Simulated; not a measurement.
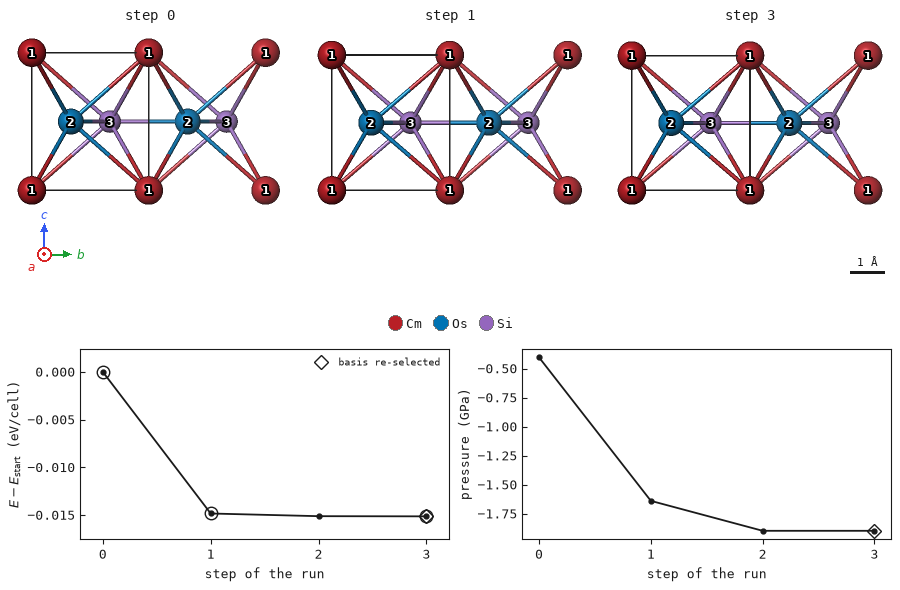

Frames of a relaxation of solid CmSiOs (built on the BaPtSb type) (coarse preliminary run), marked on the history of the run. A ball-and-stick model of the cell of the calculation, repeated 1 × 2 × 1 with one cell outlined, seen along the a axis.

Case: volume 19.753 Å^3/atom.

Theory: DFT PBEsol, scalar-relativistic, plane waves, PAW.

The input:
```yaml
crystal:
  lattice:
    - [4.0621991125, 0.0, 0.0]
    - [-2.0310995563, 3.5179676266, 0.0]
    - [0.0, 0.0, 4.1467267131]
  atoms:
    - { symbol: Cm, position: [0.0, 0.0, 0.0], spin: 7.38 }
    - { symbol: Os, position: [0.6666666667, 0.3333333333, 0.5] }
    - { symbol: Si, position: [0.3333333333, 0.6666666667, 0.5] }
basis:
  ecutwfc: 420
  ecutrho_ratio: 4
kpoints:
  mp_grid: { grid: [6, 6, 4] }
hamiltonian:
  xc: pbesol
scf:
  occupations: { method: gaussian, width: 0.05 }
output:
  forces: true
  stress: true
  eigenvalues: true
  populations: true
magnetization:
  spin_polarized: true
relax:
  f_tol: 0.04
  max_steps: 40
  cell: { stress_tol: 0.4, fix: [volume] }
```

Command:
```bash
dft run input.yaml --threads 4 --pin off --max-ram 4096MiB --backend cpu --events-out ev --progress --plain --runs-dir out
```

What happens along the run?

Answer. No atom moves by more than 0.005 Å relative to the cell. The drawn cell changes at constant volume: a = b 4.062 → 4.105 Å (+1.1 %), c 4.147 → 4.060 Å (−2.1 %). Some distances before and after: Os2–Si3 2.345 → 2.370 Å, Cm1–Os2 3.130 → 3.121 Å, Cm1–Si3 3.130 → 3.121 Å. The space group stays P-6m2 (No. 187). The energy falls by 15.1 meV per cell of the calculation in 2 accepted moves (3 points after the start). All forces vanish by symmetry, so only the cell relaxes. The pressure goes from −0.40 to −1.90 GPa. At 1 point the geometry stayed and the basis and grid were re-selected for the new cell (energy shift of less than 0.05 meV per cell of the calculation at most each time). The run may lie on a higher electronic state than the lowest, so the end point isn't shown to be the ground-state structure. From step 0 to 1: energy −14.8 meV per cell of the calculation. From step 1 to 3: energy −0.3 meV per cell of the calculation.

```json
{"step": "0", "E − E(0), meV/atom": "0.00", "pressure, GPa": "-0.40", "note": ""}
{"step": "1", "E − E(0), meV/atom": "-4.95", "pressure, GPa": "-1.64", "note": ""}
{"step": "2", "E − E(0), meV/atom": "-5.04", "pressure, GPa": "-1.90", "note": ""}
{"step": "3", "E − E(0), meV/atom": "-5.05", "pressure, GPa": "-1.90", "note": "same geometry, new basis"}
```

Limits of the set-up: the k-point mesh is coarse for a cell with partly filled bands.

Timing: the PBEsol fixed-volume relaxation behind this (3 atoms in its input) took 12 s of wall time on 4 threads (processor not recorded). The program was a development build.
